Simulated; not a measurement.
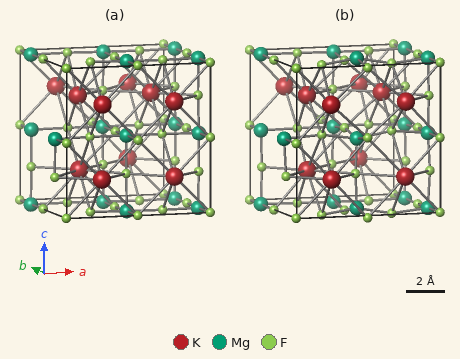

The structure of a defect cell of composition K7Mg8F23 before (left) and after (right) a relaxation, at one scale.

Style: ball-and-stick. Shown: the cell of the calculation (origin shifted), slightly off an axis.

These are results of an electronic-structure code, DFT, PBEsol, PAW, plane waves, not measurements.

The input:
```yaml
crystal:
  lattice:
    - [7.982544, 0.000000, 0.000000]
    - [0.000000, 7.982544, 0.000000]
    - [0.000000, 0.000000, 7.982544]
  atoms:
    - { symbol: K, position: [0.002561, 0.000775, 0.999328] }
    - { symbol: K, position: [0.999631, 0.004935, 0.498461] }
    - { symbol: K, position: [0.991208, 0.498154, 0.999562] }
    - { symbol: K, position: [0.001659, 0.498810, 0.504375] }
    - { symbol: K, position: [0.501133, 0.998330, 0.000958] }
    - { symbol: K, position: [0.501794, 0.997508, 0.499291] }
    - { symbol: K, position: [0.499998, 0.496036, 0.998157] }
    - { symbol: Mg, position: [0.250389, 0.246498, 0.248649] }
    - { symbol: Mg, position: [0.250552, 0.253550, 0.752054] }
    - { symbol: Mg, position: [0.250646, 0.749362, 0.249478] }
    - { symbol: Mg, position: [0.245526, 0.750370, 0.750432] }
    - { symbol: Mg, position: [0.747408, 0.249425, 0.249351] }
    - { symbol: Mg, position: [0.753263, 0.249146, 0.748232] }
    - { symbol: Mg, position: [0.748487, 0.753070, 0.250547] }
    - { symbol: Mg, position: [0.751420, 0.751233, 0.749831] }
    - { symbol: F, position: [0.248694, 0.250121, 0.498779] }
    - { symbol: F, position: [0.248076, 0.750315, 0.992519] }
    - { symbol: F, position: [0.248870, 0.748153, 0.498839] }
    - { symbol: F, position: [0.746863, 0.247993, 0.002019] }
    - { symbol: F, position: [0.752112, 0.249485, 0.493382] }
    - { symbol: F, position: [0.747027, 0.750092, 0.998931] }
    - { symbol: F, position: [0.748853, 0.747224, 0.503204] }
    - { symbol: F, position: [0.000064, 0.252388, 0.252586] }
    - { symbol: F, position: [0.995712, 0.250764, 0.753222] }
    - { symbol: F, position: [0.999935, 0.747619, 0.253687] }
    - { symbol: F, position: [0.003639, 0.749837, 0.752555] }
    - { symbol: F, position: [0.499975, 0.244082, 0.247813] }
    - { symbol: F, position: [0.497183, 0.251168, 0.753398] }
    - { symbol: F, position: [0.502399, 0.748301, 0.247272] }
    - { symbol: F, position: [0.498662, 0.751177, 0.751576] }
    - { symbol: F, position: [0.248279, 0.003771, 0.249812] }
    - { symbol: F, position: [0.250858, 0.001680, 0.751713] }
    - { symbol: F, position: [0.248540, 0.502212, 0.245874] }
    - { symbol: F, position: [0.252996, 0.498744, 0.749194] }
    - { symbol: F, position: [0.750856, 0.999928, 0.250346] }
    - { symbol: F, position: [0.751711, 0.996643, 0.751795] }
    - { symbol: F, position: [0.752548, 0.502751, 0.251452] }
    - { symbol: F, position: [0.747902, 0.500236, 0.752204] }
  symmetry: { detect: false }
kpoints:
  mp_grid: { grid: [1, 1, 1], shift: [0.25, 0.25, 0.25] }
hamiltonian:
  xc: pbesol
scf:
  occupations: { method: fermi_dirac, width: 0.01 }
relax:
  f_tol: 0.03
  max_steps: 80
  escape_saddle: false
  adjacent_minimum: "off"
output:
  forces: true
  eigenvalues: true
  populations: true
```

Run as
```bash
dft run in.yaml --threads 7 --pin off --max-ram 13300MiB --runs-dir r --events-out ev --progress --plain
```

What changed between the two?

Answer. F34 moves most: 0.22 Å along [−1 −1 3]. By element the largest moves are F 0.22 Å, Mg 0.16 Å, K 0.14 Å. The lattice vectors keep their values. Among the contacts that change: K1–Mg8 3.424 → 3.661 Å, K7–Mg9 3.402 → 3.601 Å, K4–F34 2.801 → 2.998 Å, K6–F27 2.811 → 2.998 Å. Bond angles that change, for instance: F23–Mg8–F27 178.9° → 161.7°, Mg9–F28–Mg13 178.5° → 164.0°, Mg8–F33–Mg10 178.3° → 164.0°. After 5 geometry steps the energy has fallen by 1.764 eV per cell of the calculation. Largest force component: 2.9 eV/Å at the start, 0.0025 eV/Å at the end. Cost: 16 s on 7 threads of Arm Neoverse-V2, peak memory 0.99 GiB.

Limits of the set-up: the periodic images lie only 8.0 Å apart, so the values are limited by the cell's size.
